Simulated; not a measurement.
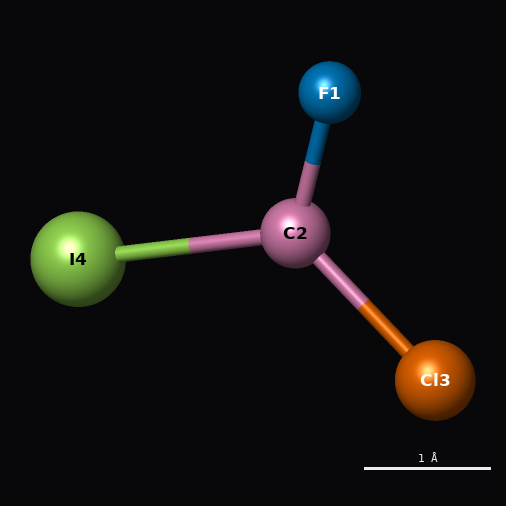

Orthographic view with a scale bar. State: charge +1, singlet. Computed geometry: PBE0-D4/def2-TZVP optimisation. No frequency run is at hand to confirm it as a minimum.

Give an XYZ file in the frame of the picture: x to the right, y up, z towards the viewer, origin at the mean of the atomic positions.

```xyz
4
CClFI
F    0.36   1.19   0.58
C    0.09   0.06   0.07
Cl   1.20  -1.11   0.25
I   -1.65  -0.14  -0.90
```

Timing: the PBE0-D4/def2-TZVP relaxation behind this (4 atoms in its input) needed 26 s on 2 threads of Arm Neoverse V1. The host was shared, and the program was a development build.
